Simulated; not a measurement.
C2H2FZn (doublet)

Input

```
crystal:
  periodic: [false, false, false]
  atoms:
    - symbol: C
      position_ang: [-0.928147, 1.168238, 0.631521]
    - symbol: C
      position_ang: [-0.713447, 0.959004, -0.660643]
    - symbol: F
      position_ang: [-0.813357, -0.258530, -1.217934]
    - symbol: Zn
      position_ang: [-1.418943, -0.358064, 1.816298]
    - symbol: H
      position_ang: [-0.820452, 2.199627, 0.984475]
    - symbol: H
      position_ang: [-0.439297, 1.707163, -1.416041]
basis:
  gaussian: {orbitals: def2-TZVPD}
magnetization: {spin_polarized: true, initial_magnetization: 1}
hamiltonian: {xc: pbe0}
output: {forces: true, orbitals: {seedname: orbitals}}
```

Command:

```sh
dft run input.yaml --threads 1 --pin off --max-ram 2610MiB --events-out events.jsonl --progress --plain --runs-dir runs
```

Geometry: PBE0-D3(BJ)/def2-SVP.

Computed with an electronic-structure code, isolated molecule in a Gaussian basis; Kohn-Sham density functional theory, functional PBE0.

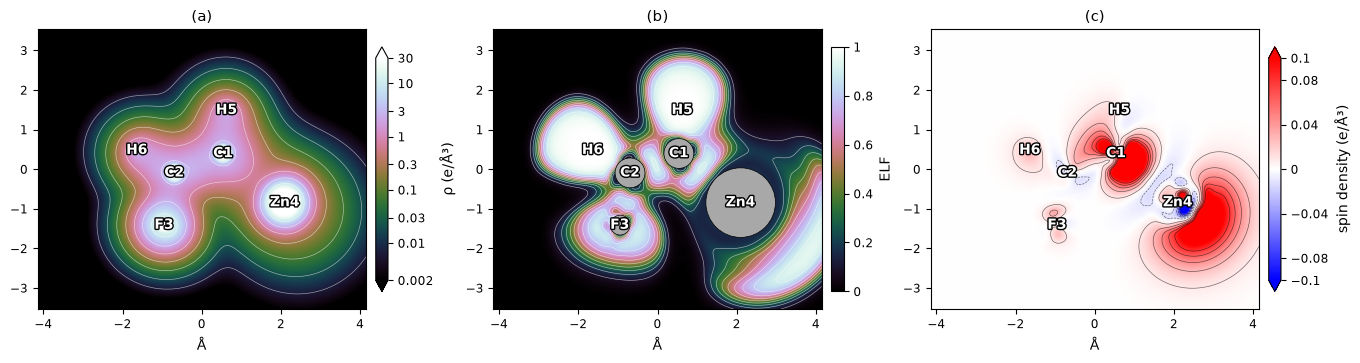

Figure 1. (a) total electron density; (b) electron localisation function; (c) spin density on the molecular plane. Grey discs cover the atomic cores in the ELF map.

### What do the fields say about this system?

The section cuts through C, F, Zn and H sites. C–C (1.33 Å): the density is about 2.4 e/Å³ at the midpoint; the ELF peaks at about 0.90 between the atoms: a short, multiple covalent bond. C–F (1.34 Å): the density is about 2.3 e/Å³ at the midpoint; the ELF peaks at about 0.85 between the atoms, as expected for a polar covalent bond. C–Zn (1.99 Å): ρ is about 0.68 e/Å³ halfway; the ELF peaks at about 0.90 in the valence shell of C, 0.7 Å from its nucleus, and is about 0.40 at the midpoint. C–H (1.10 Å): ρ is about 2 e/Å³ halfway; the ELF climbs to about 1 towards the hydrogen, as it does in any bond to H; an ordinary covalent bond to hydrogen. The ELF also peaks beside F3, away from the bonds: non-bonding electrons, paired or unpaired. The unpaired spin (1 electron) lies mostly on Zn4 (about 0.8) and C1 (about 0.2), in electrons by Hirshfeld's partition.

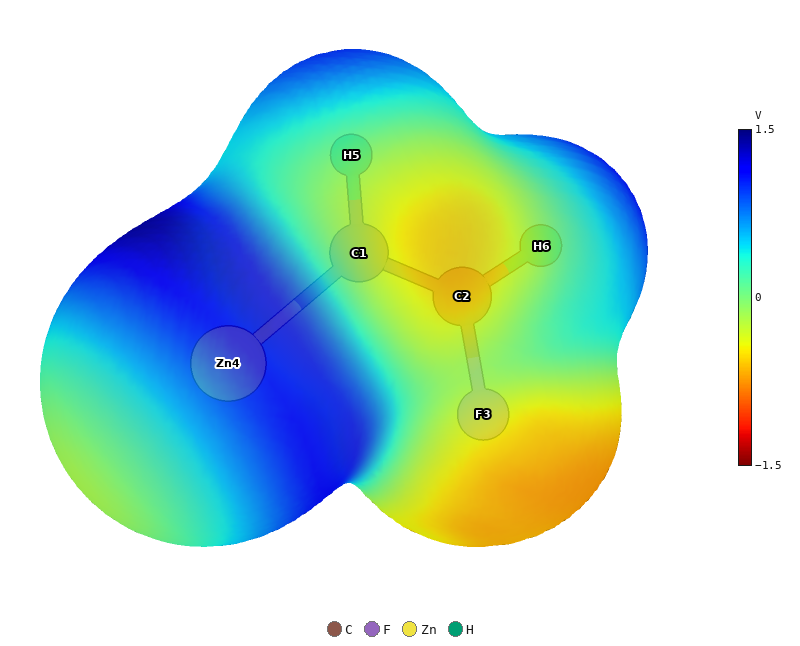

Figure 2. The molecular electrostatic potential painted on the density surface at 0.002 e/bohr³, seen at a tilt; red is negative and blue positive.

### Where is the surface potential most negative and most positive?

The most negative region (about −0.8 V) lies over F3, the most positive (about +1.4 V) over Zn4.

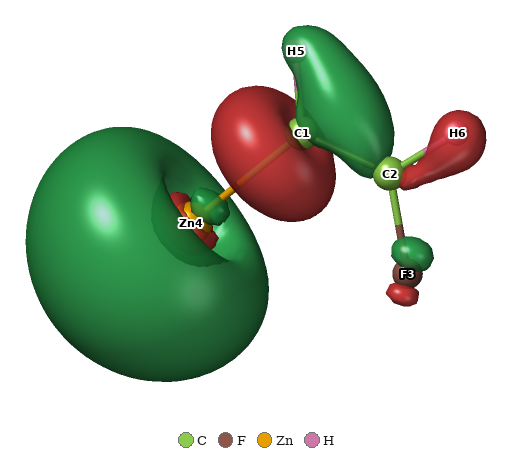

Figure 3. One frontier orbital at ±0.1 Å⁻³ᐟ² (green and red are the two phases), seen at a tilt.

### Which orbital is it: HOMO (α) or LUMO (α)?

The HOMO (α), at −5.48 eV. Its weight (Hirshfeld) is mainly on Zn4 (about 80 %) and C1 (about 15 %).

Cost: the run behind this (6 atoms in its input) took 9.3 s (wall time) on one thread of Intel Xeon 6975P-C (Granite Rapids). The host was shared, so the time is rough. The program was a development build.
